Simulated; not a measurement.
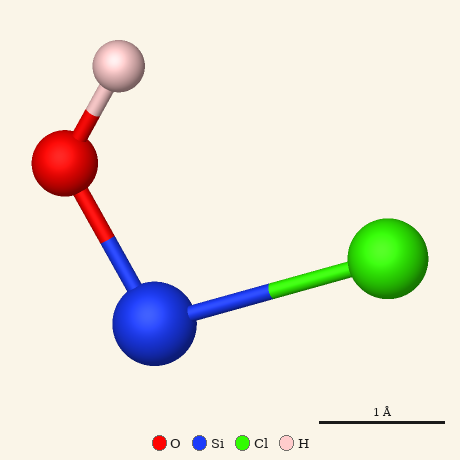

Source: calculation with the program.

A ball-and-stick model of a molecule.

Geometry: moved along internal coordinates away from the minimum.

Identify the structure.

The molecule is ClHOSi. SMILES: `O[Si]Cl`. Among its groups: Si–O bond. All atoms lie on one plane. Coordination: 1 O bent; 1 Si bent.

Timing: the run behind this (4 atoms in its input) needed 1.6 s on 2 threads (processor not recorded). The program was a development build.
